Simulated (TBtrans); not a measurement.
# What passes: BN in line between two Os chains

The transmission of BN in line between two Os chains, at zero bias (PBEsol in SIESTA and TBtrans, SZP basis). The grey steps count the channels that the perfect lead has open at each energy, the most that could pass. Spin–orbit coupling is left out. Both spins are treated alike.

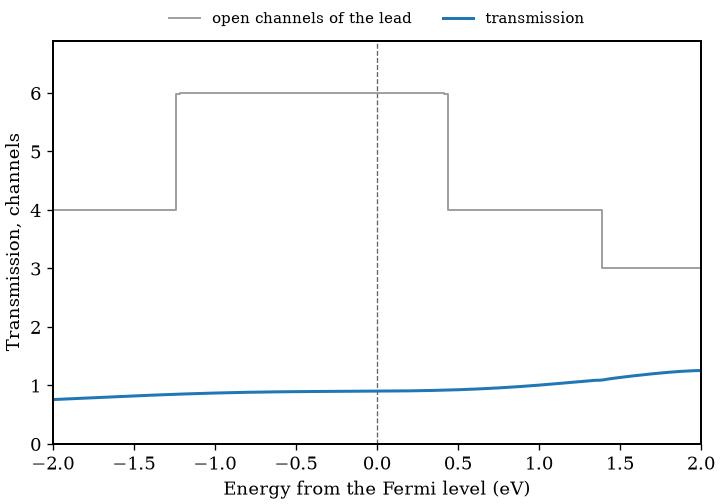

At the Fermi level the lead offers six channels for each spin, of which 0.902 gets through. That makes a conductance of 0.902 G₀ (G₀ = 2e²/h). The leads are straight, evenly spaced chains, which a free chain of such atoms needn't be.

Unless a measurement is named, the values are calculated.

Cost of the run (TBtrans, transmission, PBEsol, BOs12N, 14 atoms, k-mesh 1×1×2, basis SZP, transverse mesh 1×1): 1.3 s of wall time on 4 MPI ranks of Arm Neoverse V2, shared host. The earlier runs whose files it reads are not counted.
